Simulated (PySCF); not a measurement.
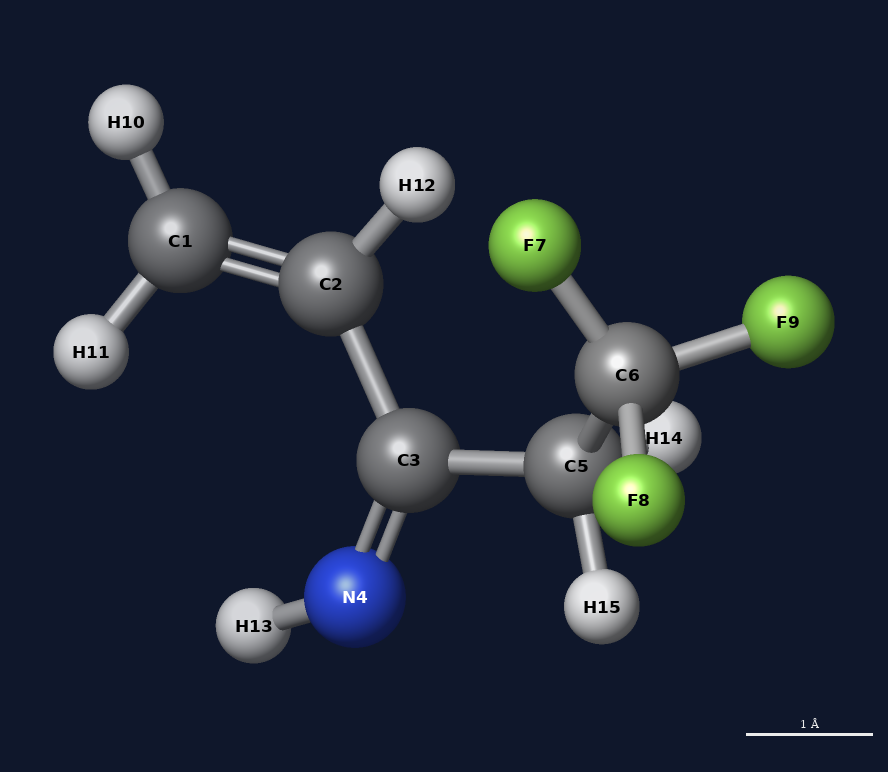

Orthographic view with a scale bar. Geometry: a frame of a GFN2-xTB molecular-dynamics simulation, not a minimum.

Reconstruct the coordinates (Å) as seen: x to the right, y up, z towards the viewer, origin at the mean of the atomic positions.

```xyz
15
C5H6F3N
C   -2.06   1.17  -1.03
C   -0.86   0.83  -0.64
C   -0.24  -0.58  -0.50
N   -0.67  -1.66  -0.91
C    1.08  -0.62   0.20
C    1.49   0.11   1.48
F    0.76   1.13   1.87
F    1.58  -0.89   2.41
F    2.77   0.52   1.24
H   -2.49   2.11  -1.02
H   -2.77   0.29  -1.10
H   -0.18   1.61  -0.25
H   -1.48  -1.89  -1.57
H    1.78  -0.40  -0.51
H    1.29  -1.74   0.33
```

Run time: the PBE0/pcSseg-1 NMR shielding run behind this (15 atoms in its input) needed 68 s of wall time on one thread (processor not recorded).
